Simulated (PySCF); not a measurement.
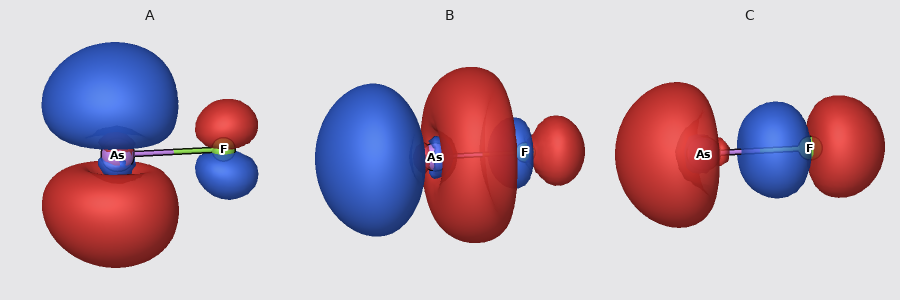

Figure 1: AsF (triplet). Three frontier α-spin orbitals, each drawn at the value that holds 80 % of its norm (red and blue are the two phases), in no order; of a degenerate pair one member is drawn.

Computed with PBE0/x2c-SVPall, spin-free X2C-1e, Gaussian nucleus, at a bond length of 1.755 Å in PySCF.

Question: Label each orbital by symmetry, say whether it is occupied, and order them by energy.

Answer: Orbital C: σ, occupied in this spin, −11.95 eV; shared between the atoms (As 40 %, F 60 %).
Orbital A: π, occupied in this spin, −6.65 eV; mainly on As (90 %).
Orbital B: σ, empty in this spin, −0.75 eV; mainly on As (90 %).
